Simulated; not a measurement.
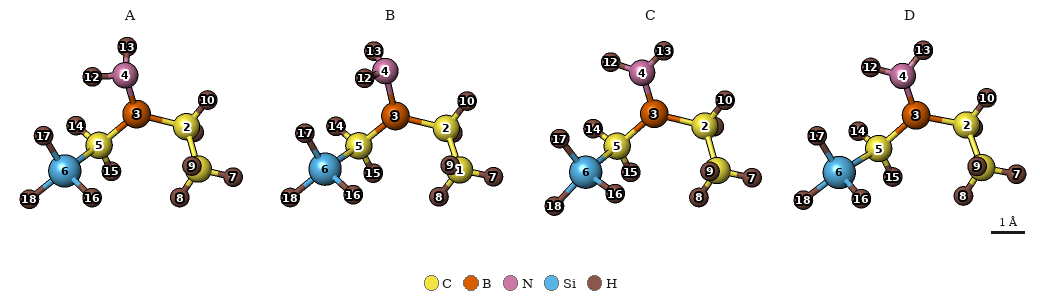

4 geometries from one relaxation of C3H12BNSi, in shuffled order. The picture is a ball-and-stick view, seen face on.

The run was meant to prepare an end point of a later path (inversion) calculation, from a guessed geometry; whether the relaxed structure still is that end point isn't judged here.

These are results of RKS B3LYP/6-31G* in the program, not measurements. Settings: no spin polarisation; force threshold 0.015 eV/Å; at most 40 steps.

### Order the frames from highest to lowest energy.

B, A, D, C. They are steps 0, 3, 7, 19, at +38.2 kcal/mol, +18.7 kcal/mol, +1.91 kcal/mol relative to the last. The largest move after the best rigid fit is that of an H atom, 1.21 Å. Largest moves by element: H 1.21 Å, N 0.27 Å, Si 0.12 Å, C 0.12 Å, B 0.08 Å. Near-neighbour distances that change, for instance: B–N 1.593 → 1.407 Å, C–H 1.140 → 1.097 Å, H–N 0.971 → 1.011 Å, B–C 1.558 → 1.590 Å. Among the angles between lasting bonds that change: B–N–H 107.0° → 123.9°, B–N–H 106.8° → 122.9°, H–C–H 113.7° → 107.4°. After 19 geometry steps the energy has fallen by 38.2 kcal/mol. Largest force component: 4.4 eV/Å at the start, 0.0093 eV/Å at the end. The run took 78 s on 2 threads of Arm Neoverse V2, with other jobs on the host, peak memory 0.3 GiB.
